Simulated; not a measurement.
CH$_{5}$NO: several calculations on one system

### Relaxation

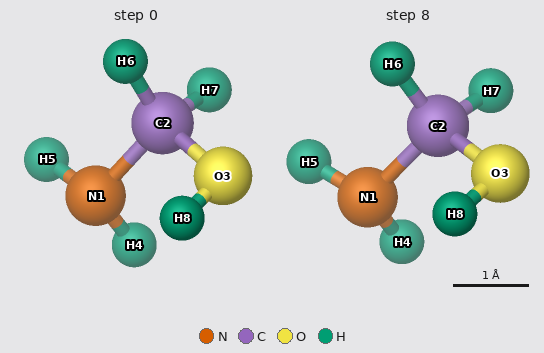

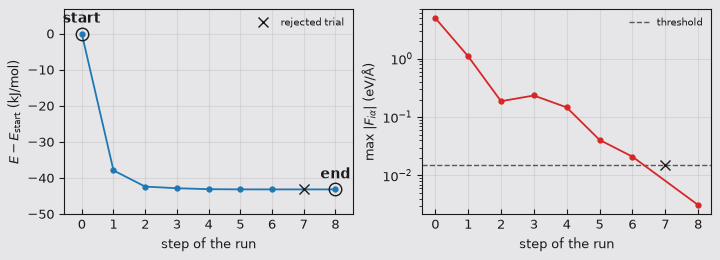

First and last geometry of a relaxation of CH5NO, with the history of the run. The picture is a ball-and-stick view, seen from a free direction.

The run was meant to prepare an end point of a later path (torsion) calculation, from a guessed geometry; whether the relaxed structure still is that end point isn't judged here.

Method: RKS BLYP-D4/def2-SVP.

Input
```yaml
crystal:
  periodic: [false, false, false]
  atoms:
    - { symbol: "N", position_ang: [-0.6035, -0.1803, -0.6926] }
    - { symbol: C, position_ang: [0.258, 0.3513, 0.2899] }
    - { symbol: O, position_ang: [0.6018, -0.7447, 1.0583] }
    - { symbol: H, position_ang: [-0.0707, -0.7917, -1.2888] }
    - { symbol: H, position_ang: [-0.901, 0.6259, -1.3419] }
    - { symbol: H, position_ang: [-0.2183, 1.1179, 0.9268] }
    - { symbol: H, position_ang: [1.1803, 0.7972, -0.1595] }
    - { symbol: H, position_ang: [-0.1544, -1.2328, 1.1521] }
basis:
  gaussian: { orbitals: def2-SVP }
hamiltonian:
  xc: blyp
  dispersion: d4
relax:
  f_tol: 0.015
  max_steps: 40
output:
  orbitals: {}
```

Run as
```bash
dft run input.yaml --threads 1 --pin off --max-ram 2048MiB --backend cpu --events-out ev --progress --plain --runs-dir out
```

### Read the history and describe the run.

It converged. The atom that moves furthest after the best rigid fit is H4 (0.25 Å). Largest moves by element: H 0.25 Å, O 0.10 Å, N 0.10 Å, C 0.06 Å. Some distances before and after: O3–H8 0.905 → 0.980 Å, N1–C2 1.411 → 1.460 Å, N1–H5 1.077 → 1.028 Å, C2–O3 1.382 → 1.417 Å. Bond angles that change, for instance: N1–C2–H6 113.6° → 106.8°, N1–C2–O3 103.9° → 110.5°, O3–C2–H7 109.5° → 104.7°. The energy falls by 43.2 kJ/mol in 7 accepted moves (8 points after the start). Largest force component: 5 eV/Å at the start, 0.0031 eV/Å at the end. The line search rejected the trial step at point 7 of the run, counted from 0.

```tsv
step	E − E(0), kJ/mol	largest force component, eV/Å	note
0	0.00	4.9555	
1	-37.91	1.0984	
2	-42.40	0.1871	
3	-42.85	0.2343	
4	-43.11	0.1465	
5	-43.17	0.0407	
6	-43.17	0.0210	
7	-43.17	0.0150	rejected
8	-43.17	0.0031
```

### Relaxation

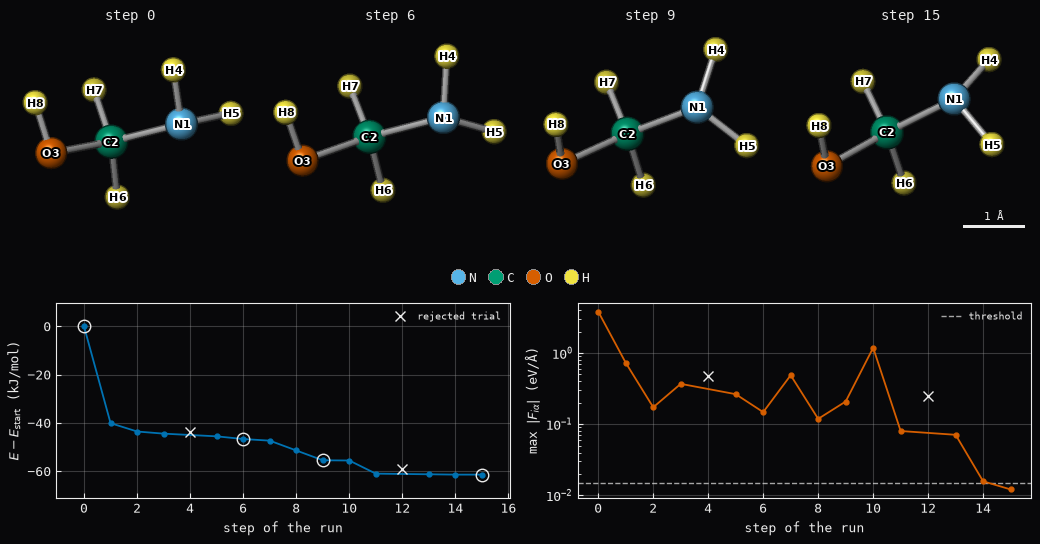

Frames of a relaxation of CH$_{5}$NO, marked on the history of the run. The picture is a ball-and-stick view, seen from a free direction.

The run was meant to prepare an end point of a later path (torsion) calculation, from a guessed geometry; whether the relaxed structure still is that end point isn't judged here.

All numbers below come from an electronic-structure code, RKS BLYP-D4/def2-SVP.

The input:
```yaml
crystal:
  periodic: [false, false, false]
  atoms:
    - { symbol: "N", position_ang: [-0.6035, -0.1803, -0.6926] }
    - { symbol: C, position_ang: [0.258, 0.3513, 0.2899] }
    - { symbol: O, position_ang: [0.6018, -0.7447, 1.0583] }
    - { symbol: H, position_ang: [-0.0707, -0.7917, -1.2888] }
    - { symbol: H, position_ang: [-0.901, 0.6259, -1.3419] }
    - { symbol: H, position_ang: [-0.2183, 1.1179, 0.9268] }
    - { symbol: H, position_ang: [1.1803, 0.7972, -0.1595] }
    - { symbol: H, position_ang: [1.24422, -1.18373, 0.59632] }
basis:
  gaussian: { orbitals: def2-SVP }
hamiltonian:
  xc: blyp
  dispersion: d4
relax:
  f_tol: 0.015
  max_steps: 40
```

Run as
```bash
dft run input.yaml --threads 1 --pin off --max-ram 2048MiB --backend cpu --events-out ev --progress --plain --runs-dir out
```

Describe the path.

H4 moves most after the best rigid fit: 1.19 Å. By element the largest moves are H 1.19 Å, N 0.43 Å, O 0.27 Å, C 0.17 Å. Some distances before and after: O3–H8 0.905 → 0.980 Å, N1–C2 1.411 → 1.460 Å, N1–H5 1.077 → 1.029 Å, C2–O3 1.382 → 1.417 Å. Bond angles that change, for instance: N1–C2–O3 103.9° → 110.5°, N1–C2–H7 112.0° → 106.8°, O3–C2–H6 109.7° → 104.7°. Among other motions, groups turn about N1–C2 by about 100°, C2–O3 by about 35°. Over 13 accepted moves (15 points after the start) the energy falls by 61.4 kJ/mol. The largest force component goes from 3.8 to 0.012 eV/Å. The line search rejected the trial steps at points 4, 12 of the run, counted from 0. Cost: 28 s on 1 thread of Arm Neoverse V1, on a shared host, peak memory 0.23 GiB. From step 0 to 6: H4 moves most (0.39 Å), energy −46.6 kJ/mol. From step 6 to 9: H5 moves most (0.54 Å), energy −8.80 kJ/mol. From step 9 to 15: H5 moves most (0.42 Å), energy −5.94 kJ/mol.

```tsv
step	E − E(0), kJ/mol	largest force component, eV/Å	note
0	0.00	3.8250	
1	-40.05	0.7299	
2	-43.51	0.1729	
3	-44.40	0.3694	
4	-43.63	0.4777	rejected
5	-45.51	0.2644	
6	-46.63	0.1479	
7	-47.30	0.4882	
8	-51.37	0.1190	
9	-55.43	0.2086	
10	-55.53	1.1886	
11	-60.97	0.0802	
12	-58.89	0.2482	rejected
13	-61.23	0.0710	
14	-61.37	0.0158	
15	-61.37	0.0121
```

### Path

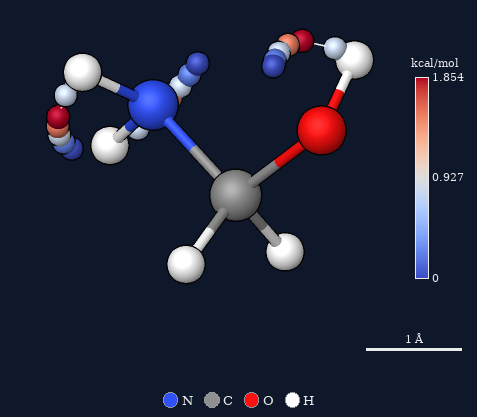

A nudged-elastic-band calculation for CH₅NO. Images are numbered from 0 (start) to 6 (end). The start is drawn whole; smaller spheres mark the moving atoms (H) in the later images, joined by lines and coloured by the energy of the image relative to the start. The picture is a ball-and-stick view, seen at a tilt.

Level of theory: RKS BLYP-D4/def2-SVP. Run with 5 movable images; climbing image; force threshold 0.05 eV/Å; iteration limit 60; starting path through a guess of the saddle point.

Q: Describe the path and its energy.

A: The motion is a rotation about the C–O bond by about 95°, with a turn of about 80° about C–N. No bond forms or breaks between the ends. Among the angles between lasting bonds that change up to the highest image: N–C–H 115.2° → 110.5°, O–C–H 104.7° → 108.9°. The two ends have the same energy, and the highest point, image 2, lies 1.85 kcal/mol above the start. The band converged in 10 iterations. The largest component of the band force went from 10 to 0.022 eV/Å. The climbing image converged on the top of the path. Its vibrational analysis gives one imaginary mode (301i cm⁻¹), as a transition state must have.
